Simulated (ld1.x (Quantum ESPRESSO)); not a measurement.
# Pseudopotential generation for Sn: PAW, PBEsol

Task: generate the file, and judge it by its errors in other configurations, its logarithmic derivatives, its ghosts and its cutoff.

Method: ld1.x (Quantum ESPRESSO) 7.5, PBEsol, scalar-relativistic.

## (1) The design

Typed settings, in words:

```
element                 : tin (Sn, Z = 50)
type                    : PAW
frozen core             : [Ar] 3d10
valence charge          : 22
reference configuration : 4s2 4p6 4d10 5s2 5p2
partial waves           : 4s (bound): rcut 1.05, rcutus 1.15 bohr; 5s (bound): rcut 1.05, rcutus 1.15 bohr; 4p (bound): rcut 1.60, rcutus 1.85 bohr; 5p (bound): rcut 1.60, rcutus 1.85 bohr; 4d (bound): rcut 1.10, rcutus 1.20 bohr; 4d channel at -0.85 Ry: rcut 1.10, rcutus 1.20 bohr
local potential         : all-electron potential smoothed inside 1.70 bohr (lloc = -1)
core correction         : Bessel-smoothed model core inside 0.65 bohr
augmentation charge     : BESSEL, radius 1.00 bohr
```

An earlier all-electron run gives the scale for the radii.

All-electron outer shells of the reference configuration (PBEsol, scalar-relativistic, ld1.x):

```tsv
shell	level (eV)	outermost node (bohr)	outermost maximum (bohr)
3p	-698.48	0.14	0.30
3d	-473.39	–	0.25
4s	-133.74	0.40	0.74
4p	-89.56	0.41	0.79
4d	-25.79	0.39	0.88
5s	-10.59	0.98	2.01
5p	-3.71	1.09	2.55
```

## (2) Generation

Input file Sn.in:

```
 &input
   title='Sn', zed=50., rel=1, dft='PBESOL', iswitch=3,
   config='[Kr] 4d10 5s2 5p2',
   nld=3, rlderiv=2.00, eminld=-12.0, emaxld=5.0, deld=0.04
 /
 &inputp
   pseudotype=3, lpaw=.true., tm=.true., lloc=-1, rcloc=1.70,
   nlcc=.true., new_core_ps=.true., rcore=0.65,
   which_augfun='BESSEL', rmatch_augfun=1.00,
   file_pseudopw='Sn.UPF', file_wfcaegen='ae.wfc', file_wfcncgen='nc.wfc', file_beta='beta', file_chi='chi', file_wfcusgen='us.wfc'
 /
6
4S  1  0   2.00   0.00  1.05  1.15  0.0
5S  2  0   2.00   0.00  1.05  1.15  0.0
4P  2  1   6.00   0.00  1.60  1.85  0.0
5P  3  1   2.00   0.00  1.60  1.85  0.0
4D  3  2  10.00   0.00  1.10  1.20  0.0
4D  3  2   0.00  -0.85  1.10  1.20  0.0
 &test
   configts(1)='4s2 4p6 4d10 5s2 5p2'
 /
```

Run with:

```
$ ld1.x < Sn.in > Sn.out
```

What the program wrote to Sn.out (without the banner and most projector matrices):

```text
     Program LD1 v.7.5
     --------------------------- All-electron run ----------------------------

     Sn
     scalar relativistic calculation

     atomic number is 50.00
     dft =PBESOL   lsd =0 sic =0 latt =0  beta=0.20 tr2=1.0E-14
     Exchange-correlation= PBESOL
                           (   1   4  10   8   0   0   0)
     mesh =1243 r(mesh) = 100.78374 a.u. xmin = -7.00 dx = 0.01250
     1 Ry =  13.60569312 eV, c = 137.03599908

     n l     nl                  e(Ry)          e(Ha)          e(eV)
     1 0     1S 1( 2.00)     -2131.3869     -1065.6934    -28998.9959
     2 0     2S 1( 2.00)      -321.7812      -160.8906     -4378.0568
     2 1     2P 1( 6.00)      -288.9123      -144.4562     -3930.8524
     3 0     3S 1( 2.00)       -62.0766       -31.0383      -844.5950
     3 1     3P 1( 6.00)       -51.3374       -25.6687      -698.4806
     4 0     4S 1( 2.00)        -9.8300        -4.9150      -133.7441
     4 1     4P 1( 6.00)        -6.5828        -3.2914       -89.5638
     3 2     3D 1(10.00)       -34.7934       -17.3967      -473.3884
     4 2     4D 1(10.00)        -1.8957        -0.9478       -25.7922
     5 0     5S 1( 2.00)        -0.7787        -0.3894       -10.5950
     5 1     5P 1( 2.00)        -0.2726        -0.1363        -3.7085

     final scf error:  4.6E-15 reached in  32 iterations

     Etot =  -12348.908598 Ry,   -6174.454299 Ha, -168015.460795 eV

     Ekin =   12892.427417 Ry,    6446.213708 Ha,  175410.411044 eV
     Encl =  -29868.088921 Ry,  -14934.044460 Ha, -406376.052026 eV
     Eh   =    4950.728466 Ry,    2475.364233 Ha,   67358.092245 eV
     Exc  =    -323.975561 Ry,    -161.987780 Ha,   -4407.912059 eV

     normalization and overlap integrals

     s(1S/1S) =  1.000000  <r> =   0.0291  <r2> =    0.0011  r(max) =   0.0188
     s(2S/2S) =  1.000000  <r> =   0.1256  <r2> =    0.0186  r(max) =   0.1068
     s(2P/2P) =  1.000000  <r> =   0.1096  <r2> =    0.0147  r(max) =   0.0853
     s(3S/3S) =  1.000000  <r> =   0.3396  <r2> =    0.1318  r(max) =   0.3090
     s(3P/3P) =  1.000000  <r> =   0.3379  <r2> =    0.1325  r(max) =   0.3013
     s(4S/4S) =  1.000000  <r> =   0.8185  <r2> =    0.7584  r(max) =   0.7412
     s(4P/4P) =  1.000000  <r> =   0.8860  <r2> =    0.8974  r(max) =   0.7890
     s(3D/3D) =  1.000000  <r> =   0.3147  <r2> =    0.1176  r(max) =   0.2498
     s(4D/4D) =  1.000000  <r> =   1.1000  <r2> =    1.4412  r(max) =   0.8829
     s(5S/5S) =  1.000000  <r> =   2.3928  <r2> =    6.5456  r(max) =   2.0147
     s(5P/5P) =  1.000000  <r> =   3.2290  <r2> =   12.2211  r(max) =   2.5548

     ------------------------ End of All-electron run ------------------------

     --------------------- Generating PAW atomic setup --------------------

      Generating local potential from pseudized AE potential:
      Matching radius rcloc =   1.7000

      Local pseudo, rcloc= 1.713 Estimated cut-off energy=     8.53 Ry

      Computing core charge for nlcc:

       r > 0.65 : true rho core
      Core charge pseudized with two Bessel functions
      Integrated core pseudo-charge :  10.47
      Wfc-us  4S rcutus= 1.148  Estimated cut-off energy=    40.30 Ry
      Wfc-us  5S rcutus= 1.148  Estimated cut-off energy=    76.75 Ry
      Wfc-us  4P rcutus= 1.846  Estimated cut-off energy=    26.38 Ry
      Wfc-us  5P rcutus= 1.846  Estimated cut-off energy=    20.34 Ry
      Wfc-us  4D rcutus= 1.207  Estimated cut-off energy=    79.20 Ry
      Wfc-us  4D rcutus= 1.207  Estimated cut-off energy=    82.89 Ry

     Required augmentation: BESSEL   radius:    1.000000
     Suggested rho cutoff for augmentation:  99.19 Ry

     Estimated PAW energy = -708.259712 Ryd

     The PAW screened D coefficients
     4.50085     1.69898     0.00000     0.00000     0.00000     0.00000
     1.69898     0.51178     0.00000     0.00000     0.00000     0.00000
     0.00000     0.00000    -5.35086    -0.71967     0.00000     0.00000
     0.00000     0.00000    -0.71967     0.18535     0.00000     0.00000
     0.00000     0.00000     0.00000     0.00000    -3.69184    -2.34228
     0.00000     0.00000     0.00000     0.00000    -2.34228    -1.48623

     The PAW descreened D coefficients (US)
    -4.75514    -1.44648     0.00000     0.00000     0.00000     0.00000
    -1.44648    -0.59343     0.00000     0.00000     0.00000     0.00000
     0.00000     0.00000     6.89812     2.49822     0.00000     0.00000
     0.00000     0.00000     2.49822     0.37017     0.00000     0.00000
     0.00000     0.00000     0.00000     0.00000    -2.59912    -1.58650
     0.00000     0.00000     0.00000     0.00000    -1.58650    -0.96582

     ------------------- End of pseudopotential generation -------------------

     [... the all-electron block is printed once more ...]


     Computing logarithmic derivative in   2.00220
     Computing logarithmic derivative in   2.00220
     Computing the partial wave expansion
     R is outside the sphere for l=    0 j= 0.00
     R is outside the sphere for l=    0 j= 0.00
     R is outside the sphere for l=    1 j= 0.00
     R is outside the sphere for l=    1 j= 0.00
     R is outside the sphere for l=    2 j= 0.00
     R is outside the sphere for l=    2 j= 0.00

     ---------------------- Testing the pseudopotential ----------------------

     Sn
     scalar relativistic calculation

     atomic number is 50.00   valence charge is 22.00
     dft = SLA  PW   PSX  PSC   lsd =0 sic =0 latt =0  beta=0.20 tr2=1.0E-14
     mesh =1243 r(mesh) = 100.78374 xmin = -7.00 dx = 0.01250

     n l     nl             e AE (Ry)        e PS (Ry)    De AE-PS (Ry)
     1 0     4S   1( 2.00)       -9.83001       -9.83046        0.00045
     2 1     4P   1( 6.00)       -6.58282       -6.58348        0.00066
     3 2     4D   1(10.00)       -1.89569       -1.89599        0.00030
     2 0     5S   1( 2.00)       -0.77871       -0.77882        0.00011
     3 1     5P   1( 2.00)       -0.27257       -0.27259        0.00002

     eps = 5.6E-15  iter = 11

     Etot =  -12348.908598 Ry,   -6174.454299 Ha, -168015.460795 eV
     Etotps =  -708.259731 Ry,    -354.129865 Ha,   -9636.364550 eV

     Ekin =     560.648236 Ry,     280.324118 Ha,    7628.007853 eV
     Encl =   -1305.230979 Ry,    -652.615490 Ha,  -17758.572156 eV
     Ehrt =     360.298082 Ry,     180.149041 Ha,    4902.105136 eV
     Ecxc =    -323.975070 Ry,    -161.987535 Ha,   -4407.905383 eV
     (Ecc =     -41.582892 Ry,     -20.791446 Ha,    -565.764062 eV)

     ---------------------- End of pseudopotential test ----------------------
```

It took 2.2 s on 1 thread of Neoverse-V1, shared host. This counts the later configuration tests of the new file too.

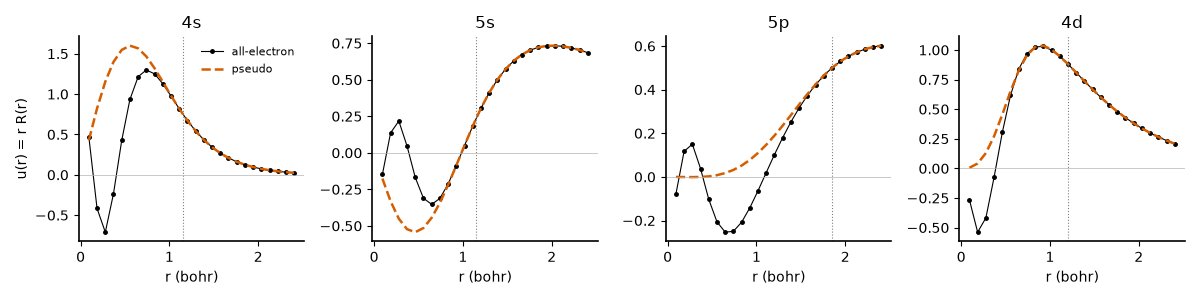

Bound waves of the atom and their pseudo partners (4s, 5s, 5p, 4d), with the matching radii dotted. The curves join 26 sampled radii, too few to resolve the innermost nodes.

## (3) Transferability test

Input file Sn.test.in:

```
 &input
   title='Sn', zed=50., rel=1, dft='PBESOL', iswitch=2,
   config='[Kr] 4d10 5s2 5p2'
 /
 &test
   file_pseudo='Sn.UPF', nconf=8,
   configts(1)='4s2 4p6 4d10 5s2 5p2',
   configts(2)='4s2 4p6 4d10 5s2 5p1',
   configts(3)='4s2 4p6 4d10 5s2 5p0',
   configts(4)='4s2 4p6 4d10 5s1 5p0',
   configts(5)='4s2 4p6 4d10 5s1 5p3',
   configts(6)='4s2 4p6 4d10 5s0 5p0',
   configts(7)='4s2 4p6 4d10 5s0 5p4',
   configts(8)='4s1 4p6 4d10 5s2 5p2'
 /
```

Run with:

```
$ ld1.x < Sn.test.in > Sn.test.out
```

Sn.test.out, the pseudopotential blocks, each with the warnings that came before it:

```text
     ---------------------- Testing the pseudopotential ----------------------

     Sn
     scalar relativistic calculation

     atomic number is 50.00   valence charge is 22.00
     dft =SLA  PW   PSX  PSC   lsd =0 sic =0 latt =0  beta=0.20 tr2=1.0E-14
     mesh =1243 r(mesh) = 100.78374 xmin = -7.00 dx = 0.01250

     n l     nl             e AE (Ry)        e PS (Ry)    De AE-PS (Ry)
     1 0     4S   1( 2.00)       -9.83001       -9.83046        0.00045
     2 1     4P   1( 6.00)       -6.58282       -6.58348        0.00066
     3 2     4D   1(10.00)       -1.89569       -1.89599        0.00030
     2 0     5S   1( 2.00)       -0.77871       -0.77882        0.00011
     3 1     5P   1( 2.00)       -0.27257       -0.27259        0.00002

     eps = 6.0E-15  iter = 11

     Etot =  -12348.908598 Ry,   -6174.454299 Ha, -168015.460794 eV
     Etotps =  -708.259730 Ry,    -354.129865 Ha,   -9636.364540 eV

     Ekin =     560.648237 Ry,     280.324118 Ha,    7628.007862 eV
     Encl =   -1305.230979 Ry,    -652.615489 Ha,  -17758.572151 eV
     Ehrt =     360.298082 Ry,     180.149041 Ha,    4902.105132 eV
     Ecxc =    -323.975070 Ry,    -161.987535 Ha,   -4407.905384 eV
     (Ecc =     -41.582892 Ry,     -20.791446 Ha,    -565.764062 eV)

     ---------------------- End of pseudopotential test ----------------------

     BEWARE! Errors in PS-KS equations
     Warning: n=1, l=0 expected 0 nodes, found 1
     Warning: n=2, l=0 expected 1 nodes, found 2
     Warning: n=2, l=1 expected 0 nodes, found 1
     ---------------------- Testing the pseudopotential ----------------------

     Sn
     scalar relativistic calculation

     atomic number is 50.00   valence charge is 22.00
     dft =SLA  PW   PSX  PSC   lsd =0 sic =0 latt =0  beta=0.20 tr2=1.0E-14
     mesh =1243 r(mesh) = 100.78374 xmin = -7.00 dx = 0.01250

     n l     nl             e AE (Ry)        e PS (Ry)    De AE-PS (Ry)
     1 0     4S   1( 2.00)      -10.41914      -11.11254        0.69340  !
     2 1     4P   1( 6.00)       -7.17195       -7.86379        0.69184  !
     3 2     4D   1(10.00)       -2.48306       -3.17354        0.69049  !
     2 0     5S   1( 2.00)       -1.31446       -1.92184        0.60739  !
     3 1     5P   1( 1.00)       -0.75583       -0.75583        0.00000

     eps = 6.4E-15  iter = 28

     Etot =  -12348.401615 Ry,   -6174.200807 Ha, -168008.562931 eV
     Etotps =  -707.481577 Ry,    -353.740789 Ha,   -9625.777230 eV
     dEtot_ae =       0.506984 Ry
     dEtot_ps =       0.778153 Ry,   Delta E=      -0.271169 Ry

     Ekin =     558.144933 Ry,     279.072467 Ha,    7593.948680 eV
     Encl =   -1276.247381 Ry,    -638.123690 Ha,  -17364.230209 eV
     Ehrt =     333.720642 Ry,     166.860321 Ha,    4540.500642 eV
     Ecxc =    -323.099772 Ry,    -161.549886 Ha,   -4395.996343 eV
     (Ecc =     -41.582892 Ry,     -20.791446 Ha,    -565.764062 eV)

     ---------------------- End of pseudopotential test ----------------------

     ---------------------- Testing the pseudopotential ----------------------

     Sn
     scalar relativistic calculation

     atomic number is 50.00   valence charge is 22.00
     dft =SLA  PW   PSX  PSC   lsd =0 sic =0 latt =0  beta=0.20 tr2=1.0E-14
     mesh =1243 r(mesh) = 100.78374 xmin = -7.00 dx = 0.01250

     n l     nl             e AE (Ry)        e PS (Ry)    De AE-PS (Ry)
     1 0     4S   1( 2.00)      -11.11619      -11.11254       -0.00364
     2 1     4P   1( 6.00)       -7.86875       -7.86379       -0.00495
     3 2     4D   1(10.00)       -3.17543       -3.17354       -0.00189
     2 0     5S   1( 2.00)       -1.92269       -1.92184       -0.00085
     3 1     5P   1( 0.00)       -1.30750       -1.30750        0.00000

     eps = 4.9E-15  iter = 12

     Etot =  -12347.374720 Ry,   -6173.687360 Ha, -167994.591314 eV
     Etotps =  -706.725743 Ry,    -353.362871 Ha,   -9615.493578 eV
     dEtot_ae =       1.533878 Ry
     dEtot_ps =       1.533987 Ry,   Delta E=      -0.000109 Ry

     Ekin =     558.900765 Ry,     279.450383 Ha,    7604.232298 eV
     Encl =   -1276.247377 Ry,    -638.123688 Ha,  -17364.230159 eV
     Ehrt =     333.720641 Ry,     166.860320 Ha,    4540.500624 eV
     Ecxc =    -323.099772 Ry,    -161.549886 Ha,   -4395.996341 eV
     (Ecc =     -41.582892 Ry,     -20.791446 Ha,    -565.764062 eV)

     ---------------------- End of pseudopotential test ----------------------

     ---------------------- Testing the pseudopotential ----------------------

     Sn
     scalar relativistic calculation

     atomic number is 50.00   valence charge is 22.00
     dft =SLA  PW   PSX  PSC   lsd =0 sic =0 latt =0  beta=0.20 tr2=1.0E-14
     mesh =1243 r(mesh) = 100.78374 xmin = -7.00 dx = 0.01250

     n l     nl             e AE (Ry)        e PS (Ry)    De AE-PS (Ry)
     1 0     4S   1( 2.00)      -12.00210      -12.00048       -0.00162
     2 1     4P   1( 6.00)       -8.75323       -8.75468        0.00145
     3 2     4D   1(10.00)       -4.04674       -4.04126       -0.00548  !
     2 0     5S   1( 1.00)       -2.64305       -2.64344        0.00039
     3 1     5P   1( 0.00)       -1.96311       -1.96311        0.00000

     eps = 1.2E-15  iter = 15

     Etot =  -12345.095215 Ry,   -6172.547608 Ha, -167963.577076 eV
     Etotps =  -704.446661 Ry,    -352.223330 Ha,   -9584.485090 eV
     dEtot_ae =       3.813383 Ry
     dEtot_ps =       3.813069 Ry,   Delta E=       0.000314 Ry

     Ekin =     558.079298 Ry,     279.039649 Ha,    7593.055664 eV
     Encl =   -1256.730976 Ry,    -628.365488 Ha,  -17098.695991 eV
     Ehrt =     316.643243 Ry,     158.321622 Ha,    4308.150794 eV
     Ecxc =    -322.438226 Ry,    -161.219113 Ha,   -4386.995556 eV
     (Ecc =     -41.582892 Ry,     -20.791446 Ha,    -565.764062 eV)

     ---------------------- End of pseudopotential test ----------------------

     ---------------------- Testing the pseudopotential ----------------------

     Sn
     scalar relativistic calculation

     atomic number is 50.00   valence charge is 22.00
     dft =SLA  PW   PSX  PSC   lsd =0 sic =0 latt =0  beta=0.20 tr2=1.0E-14
     mesh =1243 r(mesh) = 100.78374 xmin = -7.00 dx = 0.01250

     n l     nl             e AE (Ry)        e PS (Ry)    De AE-PS (Ry)
     1 0     4S   1( 2.00)       -9.94394       -9.94654        0.00260
     2 1     4P   1( 6.00)       -6.69633       -6.70240        0.00607  !
     3 2     4D   1(10.00)       -2.00453       -2.00239       -0.00213
     2 0     5S   1( 1.00)       -0.84256       -0.84300        0.00045
     3 1     5P   1( 3.00)       -0.31868       -0.31859       -0.00009

     eps = 8.5E-15  iter = 14

     Etot =  -12348.393493 Ry,   -6174.196746 Ha, -168008.452423 eV
     Etotps =  -707.744504 Ry,    -353.872252 Ha,   -9629.354530 eV
     dEtot_ae =       0.515106 Ry
     dEtot_ps =       0.515226 Ry,   Delta E=      -0.000120 Ry

     Ekin =     561.320215 Ry,     280.660108 Ha,    7637.150596 eV
     Encl =   -1303.264317 Ry,    -651.632158 Ha,  -17731.814349 eV
     Ehrt =     358.042032 Ry,     179.021016 Ha,    4871.410017 eV
     Ecxc =    -323.842435 Ry,    -161.921218 Ha,   -4406.100795 eV
     (Ecc =     -41.582892 Ry,     -20.791446 Ha,    -565.764062 eV)

     ---------------------- End of pseudopotential test ----------------------
```

4 tests gave no usable energy difference (4s2 4p6 4d10 5s2 5p1; 4s2 4p6 4d10 5s0 5p0; 4s2 4p6 4d10 5s0 5p4; 4s1 4p6 4d10 5s2 5p2); the test run stopped with "negative rho".

The tests as a table, with energies relative to 4s2 4p6 4d10 5s2 5p2.

```tsv
valence configuration	charge	ΔE all-electron (eV)	error AE − PS (meV)
4s2 4p6 4d10 5s2 5p0	+2	20.869	-1.5
4s2 4p6 4d10 5s1 5p0	+3	51.884	+4.3
4s2 4p6 4d10 5s1 5p3	0	7.008	-1.6
```

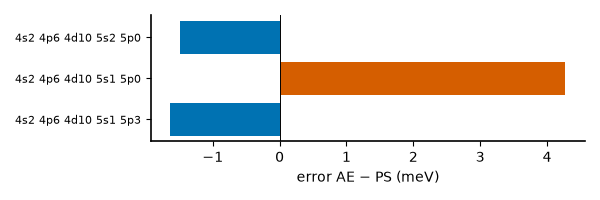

Error of the potential in each test configuration.

## (4) Scattering by logarithmic derivatives

Taken from the files of the generation run. The phase is arctan(r·u′/u) with u = r·R, unwrapped, with energies in Ry. A pole is an energy at which the radial function vanishes at the test radius. The pseudo phase is shifted by a multiple of π to meet the all-electron one at the reference energy. Levels narrower than the energy grid can be missing from the poles. Left out: s, where the overlap operator is not positive , so their phases aren't trusted. The last column is the largest difference on the grid between −1 and +1 Ry.

```tsv
channel	radius (bohr)	reference (Ry)	poles AE	poles PS	window around the reference with phases within 0.05 rad (Ry)	largest difference near zero (rad)
p	2.00	-0.27	-6.48	-6.48, 2.62	below 1.4	0.024
d	2.00	-1.90	-1.49	-1.49	the whole range	0.000
```

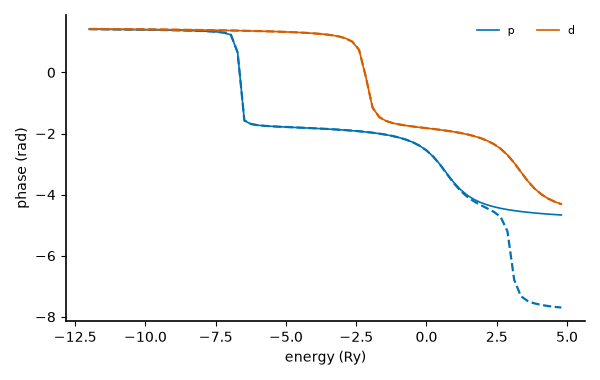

All-electron (solid) and pseudo (dashed) phases against energy.

## (5) Cutoff and ghost test in a Bessel basis

A separate test, outside the generator: the pseudo-atom's Hamiltonian at the reference potential is diagonalised in spherical Bessel functions j_l(qr) that vanish at 20 bohr, with q² up to the cutoff.

No cutoffs are read. The overlap operator is not positive in s (lowest eigenvalue -2.761), so the test is not defined there. The ghost test is not conclusive.

## (6) What came out

| quantity | value |
| --- | --- |
| cutoffs | not determined |
| bound ghosts | not determined |
| largest test error (AE − PS) | +4.3 meV, for 4s2 4p6 4d10 5s1 5p0 (4 tests unsolved) |
| largest phase difference near zero energy, channels read | 0.024 rad |
| lowest eigenvalue of the overlap (Bessel basis) | -2.761 (s) |

In words: The overlap operator is not positive definite in s, so a plane-wave run would break down once the basis is large enough. The worst unpolarised test, 4s2 4p6 4d10 5s1 5p0, is off by 4.3 meV on 51.9 eV; by total energies transferability rates as very good where solved. The test run broke off, so later configurations gave nothing; the verdict rests on few tests. No cutoffs are read. Ghosts could not be judged. Near zero energy the phases of the channels with partial waves that could be evaluated agree within 0.024 rad.
